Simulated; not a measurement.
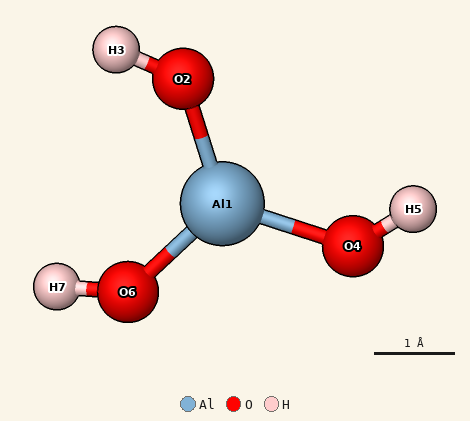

Fig. 1: The input geometry (ball-and-stick view, seen at a tilt; atoms are numbered from 1 in the order of the input). Sticks mark near contacts. Bond lengths as drawn: Al–O 1.70 to 1.72 Å and H–O 0.93 to 0.95 Å.

# Molecular dynamics of AlH3O3 (part 1 of 2)

The run: molecular dynamics of AlH3O3. Method and program: RHF/def2-SVP.

It belongs to a series of runs on one base structure; here: dynamics from the last frame of an earlier run. Figures and captions count atoms from 1; the log counts them from 0 in places.

The input:
```yaml
crystal:
  periodic: [false, false, false]
  atoms:
    - { symbol: Al, position_ang: [-0.087195, -0.356171, -0.075404] }
    - { symbol: O, position_ang: [-0.140996, -0.158374, 1.621735] }
    - { symbol: H, position_ang: [-0.847404, -0.165118, 2.219788] }
    - { symbol: O, position_ang: [1.365104, -0.480595, -0.994529] }
    - { symbol: H, position_ang: [2.244333, -0.568856, -0.650896] }
    - { symbol: O, position_ang: [-1.551362, -0.378081, -0.944516] }
    - { symbol: H, position_ang: [-2.441477, -0.079319, -0.780111] }
basis:
  gaussian: { orbitals: def2-SVP }
hamiltonian:
  xc: hf
md:
  timestep: 0.5
  n_steps: 100
  ensemble: nve_milne
  temperature: 300.0
  initial_velocities: maxwell_boltzmann
  seed: 942519
```

Launched with:
```bash
dft run input.yaml --threads 1 --pin off --max-ram 2048MiB --backend cpu --events-out ev --progress --plain --runs-dir out
```

Log:
```
Engine: dft, aarch64-unknown-linux-gnu
Functional definition: HF
  exchange = exact_x
  correlation = 0
744 factors; integrals over basis functions are off by at most 3.9e-4 eV
mean field evaluation 1: about -12733.8793 eV, gradient 5.6e1 eV
mean field evaluation 2: about -12733.8830 eV, gradient 5.6e1 eV
mean field evaluation 4: about -12739.3688 eV, gradient 2.2e0 eV
mean field evaluation 8: about -12739.3867 eV, gradient 6.5e-2 eV
mean field -12739.38672535 eV, -468.1638270903 hartree, gradient 3.1e-5 eV, S^2 0.000000; 0 other end points of the search recorded, 0 dependent functions left out
the calculation of the forces begins
reference -12739.38672535 eV, -468.1638270903 hartree; 20, 20 occupied and 55, 55 virtual orbitals, 744 factors
md step     0: t =     0.00 fs  T =   300.0 K  F+E_penalty+E_count = -12739.38672535 eV  E_kin = 0.193890 eV  conserved = -12739.19283535 eV  (25 SCF iters)
these checks for a lower state are left out or cut short: starts, cluster_reference, orbital_swaps, neighbouring_geometries, increment
744 factors; integrals over basis functions are off by at most 3.9e-4 eV
mean field -12739.38370029 eV, -468.1637159211 hartree, gradient 1.7e-5 eV, S^2 0.000000; 0 other end points of the search recorded, 0 dependent functions left out
the calculation of the forces begins
reference -12739.38370029 eV, -468.1637159211 hartree; 20, 20 occupied and 55, 55 virtual orbitals, 744 factors
md step     1: t =     0.50 fs  T =   295.7 K  F+E_penalty+E_count = -12739.38370029 eV  E_kin = 0.191143 eV  conserved = -12739.19255769 eV  (23 SCF iters)
[... from here on the SCF iterations and repeated set-up lines of each step are left out, up to the last step ...]
md step     2: t =     1.00 fs  T =   292.9 K  F+E_penalty+E_count = -12739.38201513 eV  E_kin = 0.189277 eV  conserved = -12739.19273794 eV  (23 SCF iters)
md step     3: t =     1.50 fs  T =   295.8 K  F+E_penalty+E_count = -12739.38391104 eV  E_kin = 0.191151 eV  conserved = -12739.19275957 eV  (23 SCF iters)
md step     4: t =     2.00 fs  T =   302.7 K  F+E_penalty+E_count = -12739.38841609 eV  E_kin = 0.195647 eV  conserved = -12739.19276892 eV  (23 SCF iters)
md step     5: t =     2.50 fs  T =   309.0 K  F+E_penalty+E_count = -12739.39245028 eV  E_kin = 0.199697 eV  conserved = -12739.19275294 eV  (22 SCF iters)
md step     6: t =     3.00 fs  T =   310.2 K  F+E_penalty+E_count = -12739.39319949 eV  E_kin = 0.200507 eV  conserved = -12739.19269207 eV  (23 SCF iters)
md step     7: t =     3.50 fs  T =   304.6 K  F+E_penalty+E_count = -12739.38965897 eV  E_kin = 0.196889 eV  conserved = -12739.19277022 eV  (23 SCF iters)
md step     8: t =     4.00 fs  T =   294.1 K  F+E_penalty+E_count = -12739.38283345 eV  E_kin = 0.190071 eV  conserved = -12739.19276234 eV  (23 SCF iters)
md step     9: t =     4.50 fs  T =   282.2 K  F+E_penalty+E_count = -12739.37511094 eV  E_kin = 0.182414 eV  conserved = -12739.19269702 eV  (23 SCF iters)
md step    10: t =     5.00 fs  T =   273.4 K  F+E_penalty+E_count = -12739.36947352 eV  E_kin = 0.176730 eV  conserved = -12739.19274308 eV  (23 SCF iters)
md step    11: t =     5.50 fs  T =   271.3 K  F+E_penalty+E_count = -12739.36809097 eV  E_kin = 0.175338 eV  conserved = -12739.19275283 eV  (23 SCF iters)
md step    12: t =     6.00 fs  T =   276.0 K  F+E_penalty+E_count = -12739.37110731 eV  E_kin = 0.178348 eV  conserved = -12739.19275964 eV  (23 SCF iters)
md step    13: t =     6.50 fs  T =   284.0 K  F+E_penalty+E_count = -12739.37625309 eV  E_kin = 0.183554 eV  conserved = -12739.19269956 eV  (23 SCF iters)
md step    14: t =     7.00 fs  T =   289.3 K  F+E_penalty+E_count = -12739.37969122 eV  E_kin = 0.186959 eV  conserved = -12739.19273197 eV  (23 SCF iters)
md step    15: t =     7.50 fs  T =   287.3 K  F+E_penalty+E_count = -12739.37850494 eV  E_kin = 0.185695 eV  conserved = -12739.19281029 eV  (23 SCF iters)
md step    16: t =     8.00 fs  T =   278.8 K  F+E_penalty+E_count = -12739.37288723 eV  E_kin = 0.180187 eV  conserved = -12739.19270005 eV  (23 SCF iters)
md step    17: t =     8.50 fs  T =   268.6 K  F+E_penalty+E_count = -12739.36632045 eV  E_kin = 0.173583 eV  conserved = -12739.19273778 eV  (23 SCF iters)
md step    18: t =     9.00 fs  T =   263.4 K  F+E_penalty+E_count = -12739.36304278 eV  E_kin = 0.170241 eV  conserved = -12739.19280200 eV  (23 SCF iters)
md step    19: t =     9.50 fs  T =   266.0 K  F+E_penalty+E_count = -12739.36466612 eV  E_kin = 0.171910 eV  conserved = -12739.19275598 eV  (23 SCF iters)
md step    20: t =    10.00 fs  T =   273.3 K  F+E_penalty+E_count = -12739.36935383 eV  E_kin = 0.176613 eV  conserved = -12739.19274055 eV  (23 SCF iters)
md step    21: t =    10.50 fs  T =   279.7 K  F+E_penalty+E_count = -12739.37347233 eV  E_kin = 0.180744 eV  conserved = -12739.19272871 eV  (25 SCF iters)
md step    22: t =    11.00 fs  T =   280.5 K  F+E_penalty+E_count = -12739.37408993 eV  E_kin = 0.181313 eV  conserved = -12739.19277678 eV  (23 SCF iters)
md step    23: t =    11.50 fs  T =   274.9 K  F+E_penalty+E_count = -12739.37038858 eV  E_kin = 0.177652 eV  conserved = -12739.19273627 eV  (23 SCF iters)
md step    24: t =    12.00 fs  T =   264.6 K  F+E_penalty+E_count = -12739.36371783 eV  E_kin = 0.171008 eV  conserved = -12739.19270994 eV  (23 SCF iters)
md step    25: t =    12.50 fs  T =   254.2 K  F+E_penalty+E_count = -12739.35707532 eV  E_kin = 0.164321 eV  conserved = -12739.19275396 eV  (23 SCF iters)
md step    26: t =    13.00 fs  T =   248.9 K  F+E_penalty+E_count = -12739.35364189 eV  E_kin = 0.160896 eV  conserved = -12739.19274583 eV  (23 SCF iters)
md step    27: t =    13.50 fs  T =   251.2 K  F+E_penalty+E_count = -12739.35509886 eV  E_kin = 0.162342 eV  conserved = -12739.19275713 eV  (23 SCF iters)
md step    28: t =    14.00 fs  T =   259.4 K  F+E_penalty+E_count = -12739.36035404 eV  E_kin = 0.167656 eV  conserved = -12739.19269766 eV  (23 SCF iters)
md step    29: t =    14.50 fs  T =   267.5 K  F+E_penalty+E_count = -12739.36560757 eV  E_kin = 0.172858 eV  conserved = -12739.19274962 eV  (23 SCF iters)
md step    30: t =    15.00 fs  T =   268.9 K  F+E_penalty+E_count = -12739.36658339 eV  E_kin = 0.173780 eV  conserved = -12739.19280341 eV  (23 SCF iters)
md step    31: t =    15.50 fs  T =   261.0 K  F+E_penalty+E_count = -12739.36135328 eV  E_kin = 0.168673 eV  conserved = -12739.19267982 eV  (23 SCF iters)
md step    32: t =    16.00 fs  T =   246.5 K  F+E_penalty+E_count = -12739.35204772 eV  E_kin = 0.159290 eV  conserved = -12739.19275775 eV  (23 SCF iters)
md step    33: t =    16.50 fs  T =   233.2 K  F+E_penalty+E_count = -12739.34355711 eV  E_kin = 0.150743 eV  conserved = -12739.19281376 eV  (23 SCF iters)
md step    34: t =    17.00 fs  T =   227.5 K  F+E_penalty+E_count = -12739.33980893 eV  E_kin = 0.147064 eV  conserved = -12739.19274500 eV  (23 SCF iters)
md step    35: t =    17.50 fs  T =   229.5 K  F+E_penalty+E_count = -12739.34107630 eV  E_kin = 0.148334 eV  conserved = -12739.19274210 eV  (23 SCF iters)
md step    36: t =    18.00 fs  T =   234.1 K  F+E_penalty+E_count = -12739.34406702 eV  E_kin = 0.151312 eV  conserved = -12739.19275532 eV  (23 SCF iters)
md step    37: t =    18.50 fs  T =   234.9 K  F+E_penalty+E_count = -12739.34458132 eV  E_kin = 0.151800 eV  conserved = -12739.19278088 eV  (23 SCF iters)
md step    38: t =    19.00 fs  T =   228.0 K  F+E_penalty+E_count = -12739.34006922 eV  E_kin = 0.147356 eV  conserved = -12739.19271285 eV  (23 SCF iters)
md step    39: t =    19.50 fs  T =   213.6 K  F+E_penalty+E_count = -12739.33077307 eV  E_kin = 0.138049 eV  conserved = -12739.19272405 eV  (23 SCF iters)
md step    40: t =    20.00 fs  T =   196.4 K  F+E_penalty+E_count = -12739.31972022 eV  E_kin = 0.126955 eV  conserved = -12739.19276549 eV  (23 SCF iters)
md step    41: t =    20.50 fs  T =   183.3 K  F+E_penalty+E_count = -12739.31119804 eV  E_kin = 0.118464 eV  conserved = -12739.19273377 eV  (23 SCF iters)
md step    42: t =    21.00 fs  T =   179.2 K  F+E_penalty+E_count = -12739.30859912 eV  E_kin = 0.115846 eV  conserved = -12739.19275298 eV  (23 SCF iters)
md step    43: t =    21.50 fs  T =   185.1 K  F+E_penalty+E_count = -12739.31234266 eV  E_kin = 0.119636 eV  conserved = -12739.19270648 eV  (31 SCF iters)
md step    44: t =    22.00 fs  T =   195.7 K  F+E_penalty+E_count = -12739.31925024 eV  E_kin = 0.126487 eV  conserved = -12739.19276293 eV  (23 SCF iters)
md step    45: t =    22.50 fs  T =   203.6 K  F+E_penalty+E_count = -12739.32437750 eV  E_kin = 0.131594 eV  conserved = -12739.19278368 eV  (23 SCF iters)
md step    46: t =    23.00 fs  T =   203.3 K  F+E_penalty+E_count = -12739.32407141 eV  E_kin = 0.131397 eV  conserved = -12739.19267395 eV  (23 SCF iters)
md step    47: t =    23.50 fs  T =   195.0 K  F+E_penalty+E_count = -12739.31881101 eV  E_kin = 0.126034 eV  conserved = -12739.19277721 eV  (23 SCF iters)
md step    48: t =    24.00 fs  T =   186.3 K  F+E_penalty+E_count = -12739.31323248 eV  E_kin = 0.120427 eV  conserved = -12739.19280575 eV  (23 SCF iters)
md step    49: t =    24.50 fs  T =   185.8 K  F+E_penalty+E_count = -12739.31279812 eV  E_kin = 0.120062 eV  conserved = -12739.19273629 eV  (23 SCF iters)
md step    50: t =    25.00 fs  T =   196.6 K  F+E_penalty+E_count = -12739.31982884 eV  E_kin = 0.127082 eV  conserved = -12739.19274680 eV  (23 SCF iters)
md step    51: t =    25.50 fs  T =   215.2 K  F+E_penalty+E_count = -12739.33183864 eV  E_kin = 0.139063 eV  conserved = -12739.19277564 eV  (23 SCF iters)
md step    52: t =    26.00 fs  T =   233.5 K  F+E_penalty+E_count = -12739.34366734 eV  E_kin = 0.150890 eV  conserved = -12739.19277708 eV  (23 SCF iters)
md step    53: t =    26.50 fs  T =   244.6 K  F+E_penalty+E_count = -12739.35078827 eV  E_kin = 0.158097 eV  conserved = -12739.19269135 eV  (23 SCF iters)
md step    54: t =    27.00 fs  T =   245.9 K  F+E_penalty+E_count = -12739.35166656 eV  E_kin = 0.158923 eV  conserved = -12739.19274374 eV  (23 SCF iters)
md step    55: t =    27.50 fs  T =   240.9 K  F+E_penalty+E_count = -12739.34848775 eV  E_kin = 0.155720 eV  conserved = -12739.19276784 eV  (23 SCF iters)
md step    56: t =    28.00 fs  T =   236.8 K  F+E_penalty+E_count = -12739.34576741 eV  E_kin = 0.153051 eV  conserved = -12739.19271652 eV  (23 SCF iters)
md step    57: t =    28.50 fs  T =   240.1 K  F+E_penalty+E_count = -12739.34792737 eV  E_kin = 0.155174 eV  conserved = -12739.19275338 eV  (23 SCF iters)
md step    58: t =    29.00 fs  T =   253.6 K  F+E_penalty+E_count = -12739.35661467 eV  E_kin = 0.163898 eV  conserved = -12739.19271631 eV  (23 SCF iters)
md step    59: t =    29.50 fs  T =   273.4 K  F+E_penalty+E_count = -12739.36945788 eV  E_kin = 0.176691 eV  conserved = -12739.19276736 eV  (23 SCF iters)
md step    60: t =    30.00 fs  T =   291.6 K  F+E_penalty+E_count = -12739.38125095 eV  E_kin = 0.188491 eV  conserved = -12739.19276008 eV  (23 SCF iters)
md step    61: t =    30.50 fs  T =   300.3 K  F+E_penalty+E_count = -12739.38676833 eV  E_kin = 0.194093 eV  conserved = -12739.19267555 eV  (23 SCF iters)
md step    62: t =    31.00 fs  T =   296.3 K  F+E_penalty+E_count = -12739.38430016 eV  E_kin = 0.191510 eV  conserved = -12739.19278994 eV  (23 SCF iters)
md step    63: t =    31.50 fs  T =   285.2 K  F+E_penalty+E_count = -12739.37712665 eV  E_kin = 0.184344 eV  conserved = -12739.19278291 eV  (23 SCF iters)
md step    64: t =    32.00 fs  T =   276.5 K  F+E_penalty+E_count = -12739.37143222 eV  E_kin = 0.178709 eV  conserved = -12739.19272319 eV  (22 SCF iters)
md step    65: t =    32.50 fs  T =   277.2 K  F+E_penalty+E_count = -12739.37191697 eV  E_kin = 0.179161 eV  conserved = -12739.19275592 eV  (22 SCF iters)
md step    66: t =    33.00 fs  T =   287.0 K  F+E_penalty+E_count = -12739.37830857 eV  E_kin = 0.185519 eV  conserved = -12739.19278973 eV  (22 SCF iters)
md step    67: t =    33.50 fs  T =   299.0 K  F+E_penalty+E_count = -12739.38599620 eV  E_kin = 0.193235 eV  conserved = -12739.19276128 eV  (22 SCF iters)
md step    68: t =    34.00 fs  T =   304.2 K  F+E_penalty+E_count = -12739.38927451 eV  E_kin = 0.196592 eV  conserved = -12739.19268280 eV  (23 SCF iters)
md step    69: t =    34.50 fs  T =   297.2 K  F+E_penalty+E_count = -12739.38485075 eV  E_kin = 0.192082 eV  conserved = -12739.19276851 eV  (23 SCF iters)
md step    70: t =    35.00 fs  T =   280.0 K  F+E_penalty+E_count = -12739.37371175 eV  E_kin = 0.180957 eV  conserved = -12739.19275475 eV  (23 SCF iters)
md step    71: t =    35.50 fs  T =   259.4 K  F+E_penalty+E_count = -12739.36037241 eV  E_kin = 0.167669 eV  conserved = -12739.19270327 eV  (25 SCF iters)
md step    72: t =    36.00 fs  T =   244.1 K  F+E_penalty+E_count = -12739.35054010 eV  E_kin = 0.157778 eV  conserved = -12739.19276205 eV  (23 SCF iters)
md step    73: t =    36.50 fs  T =   240.2 K  F+E_penalty+E_count = -12739.34798394 eV  E_kin = 0.155264 eV  conserved = -12739.19271969 eV  (23 SCF iters)
md step    74: t =    37.00 fs  T =   247.2 K  F+E_penalty+E_count = -12739.35252945 eV  E_kin = 0.159761 eV  conserved = -12739.19276881 eV  (23 SCF iters)
md step    75: t =    37.50 fs  T =   259.0 K  F+E_penalty+E_count = -12739.36016264 eV  E_kin = 0.167420 eV  conserved = -12739.19274229 eV  (23 SCF iters)
md step    76: t =    38.00 fs  T =   266.6 K  F+E_penalty+E_count = -12739.36499385 eV  E_kin = 0.172314 eV  conserved = -12739.19268006 eV  (23 SCF iters)
md step    77: t =    38.50 fs  T =   263.2 K  F+E_penalty+E_count = -12739.36291977 eV  E_kin = 0.170117 eV  conserved = -12739.19280246 eV  (23 SCF iters)
md step    78: t =    39.00 fs  T =   250.3 K  F+E_penalty+E_count = -12739.35453122 eV  E_kin = 0.161781 eV  conserved = -12739.19275061 eV  (23 SCF iters)
md step    79: t =    39.50 fs  T =   235.9 K  F+E_penalty+E_count = -12739.34515778 eV  E_kin = 0.152453 eV  conserved = -12739.19270446 eV  (22 SCF iters)
md step    80: t =    40.00 fs  T =   230.0 K  F+E_penalty+E_count = -12739.34140817 eV  E_kin = 0.148630 eV  conserved = -12739.19277844 eV  (22 SCF iters)
md step    81: t =    40.50 fs  T =   237.5 K  F+E_penalty+E_count = -12739.34630402 eV  E_kin = 0.153515 eV  conserved = -12739.19278854 eV  (22 SCF iters)
md step    82: t =    41.00 fs  T =   254.7 K  F+E_penalty+E_count = -12739.35736179 eV  E_kin = 0.164630 eV  conserved = -12739.19273173 eV  (22 SCF iters)
md step    83: t =    41.50 fs  T =   271.9 K  F+E_penalty+E_count = -12739.36841236 eV  E_kin = 0.175709 eV  conserved = -12739.19270312 eV  (23 SCF iters)
md step    84: t =    42.00 fs  T =   280.0 K  F+E_penalty+E_count = -12739.37377110 eV  E_kin = 0.180982 eV  conserved = -12739.19278890 eV  (23 SCF iters)
md step    85: t =    42.50 fs  T =   276.9 K  F+E_penalty+E_count = -12739.37169416 eV  E_kin = 0.178972 eV  conserved = -12739.19272186 eV  (23 SCF iters)
md step    86: t =    43.00 fs  T =   266.6 K  F+E_penalty+E_count = -12739.36502229 eV  E_kin = 0.172313 eV  conserved = -12739.19270931 eV  (23 SCF iters)
md step    87: t =    43.50 fs  T =   258.0 K  F+E_penalty+E_count = -12739.35952385 eV  E_kin = 0.166750 eV  conserved = -12739.19277396 eV  (23 SCF iters)
md step    88: t =    44.00 fs  T =   259.8 K  F+E_penalty+E_count = -12739.36063653 eV  E_kin = 0.167928 eV  conserved = -12739.19270845 eV  (23 SCF iters)
md step    89: t =    44.50 fs  T =   275.3 K  F+E_penalty+E_count = -12739.37072903 eV  E_kin = 0.177952 eV  conserved = -12739.19277670 eV  (23 SCF iters)
md step    90: t =    45.00 fs  T =   302.0 K  F+E_penalty+E_count = -12739.38789554 eV  E_kin = 0.195165 eV  conserved = -12739.19273039 eV  (23 SCF iters)
md step    91: t =    45.50 fs  T =   330.9 K  F+E_penalty+E_count = -12739.40657828 eV  E_kin = 0.213892 eV  conserved = -12739.19268658 eV  (23 SCF iters)
md step    92: t =    46.00 fs  T =   352.4 K  F+E_penalty+E_count = -12739.42054695 eV  E_kin = 0.227728 eV  conserved = -12739.19281901 eV  (23 SCF iters)
md step    93: t =    46.50 fs  T =   361.7 K  F+E_penalty+E_count = -12739.42645110 eV  E_kin = 0.233741 eV  conserved = -12739.19271003 eV  (25 SCF iters)
md step    94: t =    47.00 fs  T =   361.2 K  F+E_penalty+E_count = -12739.42611809 eV  E_kin = 0.233422 eV  conserved = -12739.19269590 eV  (23 SCF iters)
md step    95: t =    47.50 fs  T =   360.2 K  F+E_penalty+E_count = -12739.42560761 eV  E_kin = 0.232795 eV  conserved = -12739.19281212 eV  (23 SCF iters)
md step    96: t =    48.00 fs  T =   368.3 K  F+E_penalty+E_count = -12739.43081800 eV  E_kin = 0.238063 eV  conserved = -12739.19275519 eV  (23 SCF iters)
md step    97: t =    48.50 fs  T =   387.6 K  F+E_penalty+E_count = -12739.44321387 eV  E_kin = 0.250506 eV  conserved = -12739.19270833 eV  (22 SCF iters)
md step    98: t =    49.00 fs  T =   411.3 K  F+E_penalty+E_count = -12739.45860508 eV  E_kin = 0.265855 eV  conserved = -12739.19274988 eV  (22 SCF iters)
md step    99: t =    49.50 fs  T =   429.2 K  F+E_penalty+E_count = -12739.47017695 eV  E_kin = 0.277397 eV  conserved = -12739.19277988 eV  (23 SCF iters)
these checks for a lower state are left out or cut short: starts, cluster_reference, orbital_swaps, neighbouring_geometries, increment
744 factors; integrals over basis functions are off by at most 6.2e-4 eV
mean field -12739.47301657 eV, -468.1669982341 hartree, gradient 1.5e-5 eV, S^2 0.000000; 0 other end points of the search recorded, 0 dependent functions left out
the calculation of the forces begins
reference -12739.47301657 eV, -468.1669982341 hartree; 20, 20 occupied and 55, 55 virtual orbitals, 744 factors
744 factors; integrals over basis functions are off by at most 6.2e-4 eV
mean field -12739.47301657 eV, -468.1669982341 hartree, gradient 1.5e-5 eV, S^2 0.000000; 1 other end points of the search recorded, 0 dependent functions left out
the calculation of the forces begins
reference -12739.47301657 eV, -468.1669982341 hartree; 20, 20 occupied and 55, 55 virtual orbitals, 744 factors
md step   100: t =    50.00 fs  T =   433.7 K  F+E_penalty+E_count = -12739.47301657 eV  E_kin = 0.280327 eV  conserved = -12739.19268991 eV  (31 SCF iters)
```

Time and hardware: the run behind this (7 atoms in its input) took 80 s (wall time) on one thread of Arm Neoverse V1, with a peak memory of 0.14 GiB. The host was shared, and the program was a development build.
